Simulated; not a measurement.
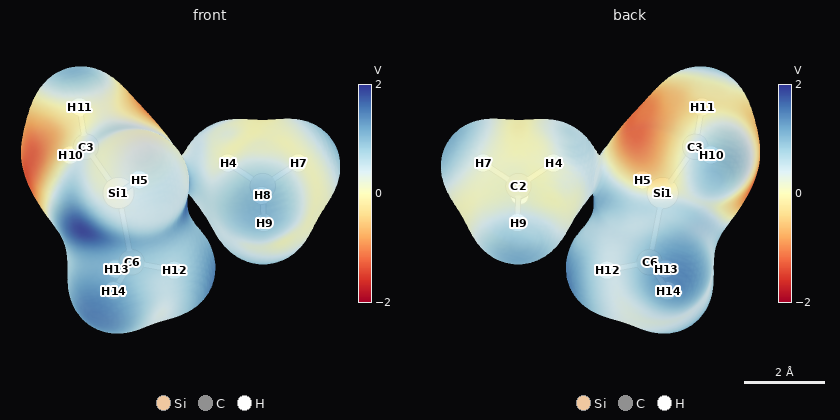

*C2H6Si···CH4. The molecular electrostatic potential painted on the density surface at 0.004 e/bohr³, seen from the front and from behind; the colour scale runs from red (negative) to blue (positive).*

The product side of a reaction path; geometry: PBE0-D4/def2-TZVP.

Method: RKS PBE0-D4/def2-TZVPP.

```
atom    x (Å)    y (Å)    z (Å)
  Si  -1.2775   0.6517  -0.1806
   C   2.4383  -0.0269   0.3786
   C  -1.4989   0.5863  -1.8632
   H   1.8406   0.0737  -0.5278
   H  -1.0351   1.9459   0.4990
   C  -1.3060  -0.8197   0.9543
   H   3.4820   0.1867   0.1495
   H   2.0847   0.6787   1.1310
   H   2.3537  -1.0437   0.7619
   H  -1.6772  -0.3416  -2.3949
   H  -1.4729   1.4794  -2.4768
   H  -0.3558  -0.9164   1.4848
   H  -1.4797  -1.7322   0.3816
   H  -2.0964  -0.7220   1.7025
```

Describe the electrostatic potential map.

The most negative region (about −1.3 V, or −30 kcal/mol for a unit charge) lies over the π face of C3, the most positive (about +1.7 V, or +39 kcal/mol for a unit charge) over Si1.

Cost: the PBE0-D4/def2-TZVPP run behind this (14 atoms in its input) needed 3.1 s (wall time) on 4 threads of Arm Neoverse V1. Command: `dft run in.yaml --threads 4 --pin off --events-out ev --progress --plain --max-ram 9574MiB`. The host was shared with other jobs. The program was a development build.
